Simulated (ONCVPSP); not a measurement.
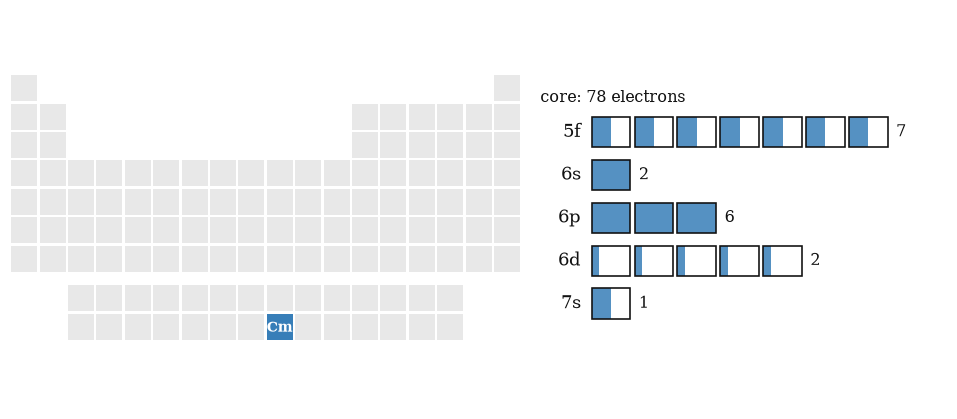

Figure 1. Left, the place of curium in the periodic table; right, the valence shells of the reference configuration: a box for each of the 2l + 1 orbitals, shaded by the share of the shell that is filled, with the electron count at the right.

## Pseudopotential generation: Cm (part 1 of 2)

Curium (Cm, Z = 96), core [Xe] 4f14 5d10, reference valence 5f7 6s2 6p6 6d2 7s1, valence charge 18. Computed at this level: ONCV potential, LDA (Perdew-Wang 92), scalar-relativistic, made with ONCVPSP 4.0.1.

**Input file**
```
# ATOM AND REFERENCE CONFIGURATION
# atsym  z   nc   nv     iexc    psfile
  Cm 96.00   13    5  -001012      upf
#
#   n    l    f
    1    0    2.00
    2    0    2.00
    2    1    6.00
    3    0    2.00
    3    1    6.00
    3    2   10.00
    4    0    2.00
    4    1    6.00
    4    2   10.00
    4    3   14.00
    5    0    2.00
    5    1    6.00
    5    2   10.00
    5    3    7.00
    6    0    2.00
    6    1    6.00
    6    2    2.00
    7    0    1.00
#
# PSEUDOPOTENTIAL AND OPTIMIZATION
# lmax
    3
#
#   l,   rc,      ep,       ncon, nbas, qcut
    0    2.05    0.00    4    8    5.10
    1    2.20    0.00    4    8    6.60
    2    2.55    0.00    4    8    3.60
    3    1.55    0.00    4    8    9.70
#
# LOCAL POTENTIAL
# lloc, lpopt,  rc(5),   dvloc0
    4    5    1.05   -1.00
#
# VANDERBILT-KLEINMAN-BYLANDER PROJECTORs
# l, nproj, debl
    0    2    2.30
    1    2    2.00
    2    1    2.10
    3    2    0.50
#
# MODEL CORE CHARGE
# icmod, fcfact, rcfact
    3    5.00    1.60
#
# LOG DERIVATIVE ANALYSIS
# epsh1, epsh2, depsh
   -4.00    5.00    0.02
#
# OUTPUT GRID
# rlmax, drl
    6.00    0.01
#
# TEST CONFIGURATIONS
# ncnf
    4
# nvcnf
#   n    l    f
    5
    5    3    7.00
    6    0    2.00
    6    1    6.00
    6    2    1.00
    7    0    2.00
#
    5
    5    3    7.00
    6    0    2.00
    6    1    6.00
    6    2    1.00
    7    0    1.00
#
    5
    5    3    7.00
    6    0    2.00
    6    1    6.00
    6    2    1.00
    7    0    0.00
#
    5
    5    3    7.00
    6    0    2.00
    6    1    5.00
    6    2    1.00
    7    0    2.00
#
```

Hardware: 1 CPU thread, shared host.

Run as:
```bash
oncvpsp.x < Cm.dat > Cm.out
```

**Output (extracts)**
```
ONCVPSP  (Optimized Norm-Conservinng Vanderbilt PSeudopotential)
scalar-relativistic version 4.0.1

#   n    l    f        energy (Ha)
    1    0    2.00    -4.7366426E+03
    2    0    2.00    -9.0045746E+02
    2    1    6.00    -7.3570123E+02
    3    0    2.00    -2.3052439E+02
    3    1    6.00    -1.8530267E+02
    3    2   10.00    -1.4881236E+02
    4    0    2.00    -6.0250444E+01
    4    1    6.00    -4.5516984E+01
    4    2   10.00    -3.1652337E+01
    4    3   14.00    -1.7270261E+01
    5    0    2.00    -1.3734958E+01
    5    1    6.00    -9.0661123E+00
    5    2   10.00    -4.4207914E+00
    5    3    7.00    -2.2724583E-01
    6    0    2.00    -2.0397457E+00
    6    1    6.00    -9.3293397E-01
    6    2    2.00    -6.6427268E-02
    7    0    1.00    -1.6416829E-01

Reference configufation results
  iterations    32
  all-electron total energy (Ha)   -3.12102803D+04

Begin loop to  construct optimized pseudo wave functions
and semi-local pseudopoentials for all angular momenta

Calculating optimized projector #   1

 for l=   0

    Fraction of norm inside rc  0.937561
    Optimizing pswf for qcut=   5.10 a_B^-1,  ecut=  12.99 Ha
    Residual kinetic energy error=  1.19D-04 Ha

    Energy error per electron        Cutoff
         Ha          eV             Ha
         0.01000     0.27211        8.31
         0.00100     0.02721       10.80
         0.00010     0.00272       14.62
         0.00001     0.00027       41.17

Calculating optimized projector #   2

 for l=   0

    Fraction of norm inside rc  0.055690
    Optimizing pswf for qcut=   5.10 a_B^-1,  ecut=  12.99 Ha
    Residual kinetic energy error=  7.80D-05 Ha

    Energy error per electron        Cutoff
         Ha          eV             Ha
         0.01000     0.27211        6.39
         0.00100     0.02721       10.15
         0.00010     0.00272       12.98
         0.00001     0.00027       29.73

   Wellstate for l =  1  n =  8
     eigenvalue =   1.0671
     asymptotic potential =   1.5671
     half-point radius =  4.9126

Calculating optimized projector #   1

 for l=   1

    Fraction of norm inside rc  0.831245
    Optimizing pswf for qcut=   6.60 a_B^-1,  ecut=  21.80 Ha
    Residual kinetic energy error=  2.78D-07 Ha

    Energy error per electron        Cutoff
         Ha          eV             Ha
         0.01000     0.27211        9.60
         0.00100     0.02721       13.74
         0.00010     0.00272       16.63
         0.00001     0.00027       18.89

Calculating optimized projector #   2

 for l=   1

    Fraction of norm inside rc  0.093086
    Optimizing pswf for qcut=   6.60 a_B^-1,  ecut=  21.80 Ha
    Residual kinetic energy error=  1.27D-06 Ha

    Energy error per electron        Cutoff
         Ha          eV             Ha
         0.01000     0.27211        8.90
         0.00100     0.02721       14.06
         0.00010     0.00272       17.35
         0.00001     0.00027       19.75

Calculating optimized projector #   1

 for l=   2

    Fraction of norm inside rc  0.372397
    Optimizing pswf for qcut=   3.59 a_B^-1,  ecut=   6.46 Ha
    Residual kinetic energy error=  1.59D-04 Ha

    Energy error per electron        Cutoff
         Ha          eV             Ha
         0.01000     0.27211        3.85
         0.00100     0.02721        5.34
         0.00010     0.00272        7.21
         0.00001     0.00027       16.44

   Wellstate for l =  3  n =  6
     eigenvalue =   0.2728
     asymptotic potential =   0.7728
     half-point radius =  9.1636

Calculating optimized projector #   1

 for l=   3

    Fraction of norm inside rc  0.770536
    Optimizing pswf for qcut=   9.69 a_B^-1,  ecut=  46.99 Ha
    Residual kinetic energy error=  1.40D-04 Ha

    Energy error per electron        Cutoff
         Ha          eV             Ha
         0.01000     0.27211       36.67
         0.00100     0.02721       42.44
         0.00010     0.00272       49.89
         0.00001     0.00027      113.11

Calculating optimized projector #   2

 for l=   3

    Fraction of norm inside rc  0.016607
    Optimizing pswf for qcut=   9.69 a_B^-1,  ecut=  46.99 Ha
    Residual kinetic energy error=  5.54D-06 Ha

    Energy error per electron        Cutoff
         Ha          eV             Ha
         0.01000     0.27211       24.68
         0.00100     0.02721       33.88
         0.00010     0.00272       40.75
         0.00001     0.00027       45.82

Construct Vanderbilt / Kleinmman-Bylander projectors

B matrix Hermiticity error, ll=   0
   1   2    2.0799E-04

  Orthonormal projector coefficients  1.7925E+01  1.5698E+00

B matrix Hermiticity error, ll=   1
   1   2   -2.2058E-04

  Orthonormal projector coefficients  1.3258E+01  1.0932E+00

B matrix Hermiticity error, ll=   3
   1   2    3.7185E-05

  Orthonormal projector coefficients -9.5576E+00 -3.5023E+00

Model core correction analysis
  based on d2Exc/dn_idn_j

d2excae - all-electron derivatives

   -1.485829D-02   -1.454725D-02   -1.108961D-02   -3.774244D-03
   -2.086412D-03
   -1.454714D-02   -1.981184D-02   -1.608719D-02   -4.277872D-03
   -1.542827D-03
   -1.108948D-02   -1.608716D-02   -1.766356D-02   -8.158306D-03
   -3.665159D-03
   -3.774105D-03   -4.277863D-03   -8.158177D-03   -1.519840D-02
   -1.652105D-02
   -2.086144D-03   -1.542797D-03   -3.664776D-03   -1.651676D-02
   -2.190052D-02

d2excps - pseudofunction derivatives with no core correction

   -2.942129D-02   -2.517299D-02   -1.635152D-02   -4.488251D-03
   -2.902857D-03
   -2.517314D-02   -2.561583D-02   -1.849216D-02   -4.872594D-03
   -2.085122D-03
   -1.635160D-02   -1.849219D-02   -1.944863D-02   -8.637056D-03
   -3.842673D-03
   -4.488143D-03   -4.872605D-03   -8.636944D-03   -1.530895D-02
   -1.655548D-02
   -2.902642D-03   -2.085166D-03   -3.842293D-03   -1.655120D-02
   -2.195310D-02

rms 2nd derivative error    4.672922E-03

rmatch, rhocmatch    1.0327   11.2057

Teter function model core charge with specified parameters

d2excps - pseudofunction derivatives with core correction

   -1.581236D-02   -1.407120D-02   -1.055335D-02   -3.601808D-03
   -2.116764D-03
   -1.407120D-02   -1.453719D-02   -1.238562D-02   -3.793952D-03
   -1.356553D-03
   -1.055330D-02   -1.238557D-02   -1.458899D-02   -7.538675D-03
   -3.533588D-03
   -3.601668D-03   -3.793914D-03   -7.538497D-03   -1.496988D-02
   -1.648641D-02
   -2.116496D-03   -1.356515D-03   -3.533199D-03   -1.648213D-02
   -2.187660D-02

rms 2nd derivative error    1.650134E-03

Pseudoatom total energy  -96.795971

Diagnostic tests using Vanderbilt-Kleinman-Bylander pseudopotentials
  1 or more projectors used as specified by nproj input data

   l    rcore       rmatch      e in        delta e   norm test  slope test

   0   2.0547039   2.1170891  -2.0397457   0.0000013   1.0001795   1.0001744
   0   2.0547039   2.1170891  -0.1641683   0.0000024   1.0000360   1.0000301

   1   2.2076235   2.2746517  -0.9329340  -0.0000007   1.0001200   1.0001278
   1   2.2076235   2.2746517   1.0670660   0.0000219   1.0002495   1.0002495

   2   2.5637432   2.6415840  -0.0664273   0.0000006   1.0000021   1.0000032

   3   1.5511155   1.5982108  -0.2272458  -0.0000028   1.0002217   1.0002137
   3   1.5511155   1.5982108   0.2727542  -0.0000094   1.0003898   1.0003898

 Testing for bound ghosts
   n   l    E NL Schr. Eq   E Basis Diag.   E Cutoff

       0                      -10.973132     62.65  WARNING - GHOST(-)
   1   0       -2.039744       -2.039742     62.65
   2   0       -0.164166       -0.128712     62.65

       1                       -3.747931     62.28  WARNING - GHOST(-)
   2   1       -0.932935       -0.932924     62.28

       2                       -1.400693     39.13  WARNING - GHOST(-)
   3   2       -0.066427       -0.060359     39.13

   4   3       -0.227249       -0.225694    161.68

 Testing for highly-localized positive-energy ghosts
       l    <radius>/rc     E Basis Diag.   E Cutoff

Test configuration 0

   n   l     f        eae           eps        diff
   1   0  2.0000-4736.64256881
   2   0  2.0000 -900.45745688
   2   1  6.0000 -735.70122847
   3   0  2.0000 -230.52438859
   3   1  6.0000 -185.30266886
   3   2 10.0000 -148.81235902
   4   0  2.0000  -60.25044418
   4   1  6.0000  -45.51698426
   4   2 10.0000  -31.65233656
   4   3 14.0000  -17.27026117
   5   0  2.0000  -13.73495825
   5   1  6.0000   -9.06611228
   5   2 10.0000   -4.42079137
   5   3  7.0000   -0.22724583   -0.22724860   -2.77D-06
   6   0  2.0000   -2.03974568   -2.03974438    1.30D-06
   6   1  6.0000   -0.93293397   -0.93293469   -7.25D-07
   6   2  2.0000   -0.06642727   -0.06642668    5.85D-07
   7   0  1.0000   -0.16416829   -0.16416588    2.41D-06

    Total energies and differences
      AE_ref= -3.12102803D+04  AE_tst= -3.12102803D+04  dif=  0.00D+00
      PS_ref= -9.67959705D+01  PS_tst= -9.67959705D+01  dif=  1.42D-14
      PSP excitation error= -1.42D-14

Test configuration 1

   n   l     f        eae           eps        diff
   1   0  2.0000-4736.66744957
   2   0  2.0000 -900.48388226
   2   1  6.0000 -735.72765825
   3   0  2.0000 -230.55023761
   3   1  6.0000 -185.32850932
   3   2 10.0000 -148.83836721
   4   0  2.0000  -60.27626187
   4   1  6.0000  -45.54282625
   4   2 10.0000  -31.67822337
   4   3 14.0000  -17.29608407
   5   0  2.0000  -13.76116688
   5   1  6.0000   -9.09253961
   5   2 10.0000   -4.44773792
   5   3  7.0000   -0.25438686   -0.25341376    9.73D-04
   6   0  2.0000   -2.06834934   -2.06735274    9.97D-04
   6   1  6.0000   -0.95928847   -0.95974745   -4.59D-04
   6   2  1.0000   -0.07999089   -0.08032806   -3.37D-04
   7   0  2.0000   -0.17289390   -0.17276777    1.26D-04

    Total energies and differences
      AE_ref= -3.12102803D+04  AE_tst= -3.12103756D+04  dif= -9.54D-02
      PS_ref= -9.67959705D+01  PS_tst= -9.68912358D+01  dif= -9.53D-02
      PSP excitation error= -9.73D-05

Test configuration 2

   n   l     f        eae           eps        diff
   1   0  2.0000-4736.90767035
   2   0  2.0000 -900.72309787
   2   1  6.0000 -735.96688342
   3   0  2.0000 -230.78908627
   3   1  6.0000 -185.56735734
   3   2 10.0000 -149.07718957
   4   0  2.0000  -60.51521491
   4   1  6.0000  -45.78178748
   4   2 10.0000  -31.91716935
   4   3 14.0000  -17.53498864
   5   0  2.0000  -14.00006567
   5   1  6.0000   -9.33148654
   5   2 10.0000   -4.68676251
   5   3  7.0000   -0.49315970   -0.49266762    4.92D-04
   6   0  2.0000   -2.30790466   -2.30715807    7.47D-04
   6   1  6.0000   -1.19813417   -1.19840793   -2.74D-04
   6   2  1.0000   -0.29738338   -0.29768894   -3.06D-04
   7   0  1.0000   -0.37418333   -0.37409818    8.51D-05

    Total energies and differences
      AE_ref= -3.12102803D+04  AE_tst= -3.12101045D+04  dif=  1.76D-01
      PS_ref= -9.67959705D+01  PS_tst= -9.66199917D+01  dif=  1.76D-01
      PSP excitation error= -1.50D-04

Test configuration 3

   n   l     f        eae           eps        diff
   1   0  2.0000-4737.18529059
   2   0  2.0000 -900.99924024
   2   1  6.0000 -736.24304069
   3   0  2.0000 -231.06449231
   3   1  6.0000 -185.84275868
   3   2 10.0000 -149.35257794
   4   0  2.0000  -60.79074057
   4   1  6.0000  -46.05732162
   4   2 10.0000  -32.19268033
   4   3 14.0000  -17.81042179
   5   0  2.0000  -14.27542766
   5   1  6.0000   -9.60691509
   5   2 10.0000   -4.96231652
   5   3  7.0000   -0.76787984   -0.76810731   -2.27D-04
   6   0  2.0000   -2.58394839   -2.58357252    3.76D-04
   6   1  6.0000   -1.47197761   -1.47204562   -6.80D-05
   6   2  1.0000   -0.54360776   -0.54383331   -2.26D-04

    Total energies and differences
      AE_ref= -3.12102803D+04  AE_tst= -3.12096216D+04  dif=  6.59D-01
      PS_ref= -9.67959705D+01  PS_tst= -9.61368944D+01  dif=  6.59D-01
      PSP excitation error= -3.69D-04

Test configuration 4

   n   l     f        eae           eps        diff
   1   0  2.0000-4737.07052774
   2   0  2.0000 -900.87915336
   2   1  6.0000 -736.12340347
   3   0  2.0000 -230.93982716
   3   1  6.0000 -185.71810935
   3   2 10.0000 -149.22800281
   4   0  2.0000  -60.66590334
   4   1  6.0000  -45.93252734
   4   2 10.0000  -32.06781340
   4   3 14.0000  -17.68516302
   5   0  2.0000  -14.14985157
   5   1  6.0000   -9.48162010
   5   2 10.0000   -4.83717034
   5   3  7.0000   -0.63279538   -0.63339935   -6.04D-04
   6   0  2.0000   -2.44698167   -2.44736559   -3.84D-04
   6   1  5.0000   -1.31834937   -1.32091768   -2.57D-03
   6   2  1.0000   -0.36716108   -0.36832775   -1.17D-03
   7   0  2.0000   -0.41781397   -0.41752088    2.93D-04

    Total energies and differences
      AE_ref= -3.12102803D+04  AE_tst= -3.12092439D+04  dif=  1.04D+00
      PS_ref= -9.67959705D+01  PS_tst= -9.57563038D+01  dif=  1.04D+00
      PSP excitation error= -3.31D-03
```

(Continued in part 2.) Outcome of the run: generated, with a ghost state.

Run time: the ONCVPSP run behind this needed 11 s of wall time on one thread (processor not recorded).
